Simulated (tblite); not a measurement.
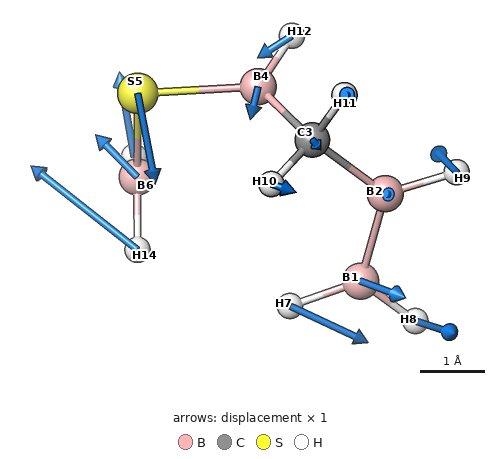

A relaxation of CH8B4S. The starting structure is drawn; blue arrows show the displacements, at their true length. The two geometries are superimposed by the best rigid fit.

A ball-and-stick model, seen at a tilt.

Theory: tblite, GFN2-xTB geometry optimisation, gas phase. 

Question: Atoms of which element are displaced furthest, and by how much?

Answer: Hydrogen: up to 2.27 Å, against 1.49 Å for sulfur.

Question: What happened in the run?

Answer: Over 197 geometry steps the energy falls by 1.417 eV. An H atom moves most after the best rigid fit: 2.27 Å. By element the largest moves are H 2.27 Å, S 1.49 Å, B 0.98 Å, C 0.24 Å. Near-neighbour distances that change, for instance: B–S 1.886 → 1.766 Å, B–S 1.890 → 1.805 Å, B–B 1.655 → 1.622 Å, B–C 1.585 → 1.563 Å. Bond angles that change, for instance: B–S–B 91.9° → 105.2°, H–B–H 119.1° → 114.5°, C–B–H 119.0° → 114.7°. Among other motions, groups turn about B–B by about 90°, B–S by about 90°, B–S by about 85°.

Run time: the GFN2-xTB geometry optimisation behind this (14 atoms in its input) needed 0.63 s on one thread of AMD EPYC 9B45, with a peak memory of 0.18 GiB. The host was shared, so the time is rough.
